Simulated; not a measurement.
# The band structure of blue phosphorene bilayer

Blue phosphorene bilayer, with a = 3.250 Å in the plane. The bands below were calculated with the PBE functional (a plane-wave cutoff of 420 eV and 18 × 18 × 1 k-points). Zero is the top of the valence band.

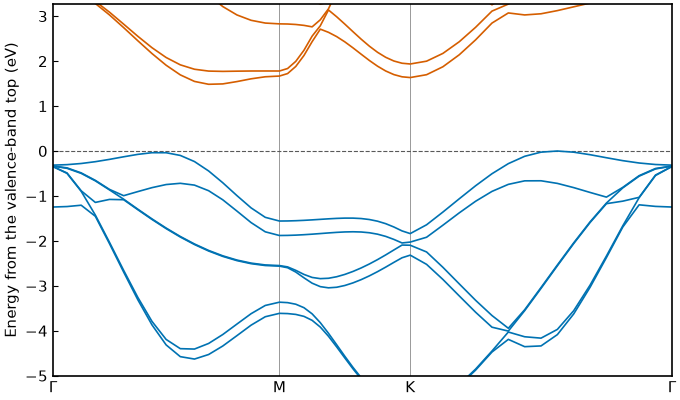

Along this path the valence-band top lies between Γ and K (about 44 % of the way from Γ) and the conduction-band bottom between M and Γ (about 31 % of the way from M). That makes an indirect gap of 1.48 eV. Vertical transitions start at 1.78 eV, between M and Γ (about 38 % of the way from M). PBE as a rule gives too small a gap, so the measured one is probably larger.

```
point  highest filled (eV)  lowest empty (eV)  difference (eV)
    Γ                −0.31               3.67             3.99
    M                −1.56               1.67             3.23
    K                −1.84               1.63             3.47
```

Some of these levels lie outside the frame of the plot.

Cost of the run (SCF, bands and DOS, PBE-D3(BJ), P, 4 atoms, k-mesh 18×18×1, cutoff 420 eV): 18 s of wall time on 2 threads of Arm Neoverse N1, shared host.
